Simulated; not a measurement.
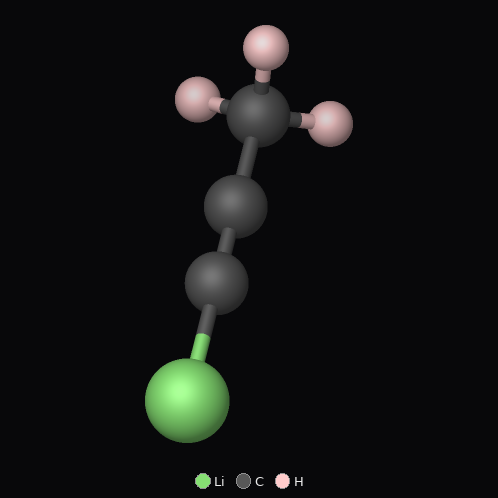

Computed geometry: PBE0-D4/def2-TZVP optimisation. No frequency run is at hand to confirm it as a minimum. Level of theory: RKS PBE0-D4/def2-TZVP.

Question: Give the dipole moment at this level.

Answer: 5.33 D.

Question: What is the dispersion correction?

Answer: −8.0 kJ/mol.

Run time: the PBE0-D4/def2-TZVP relaxation behind this (7 atoms in its input) took 9.5 s of wall time on 2 threads of Arm Neoverse V2. The host was shared, and the program was a development build.
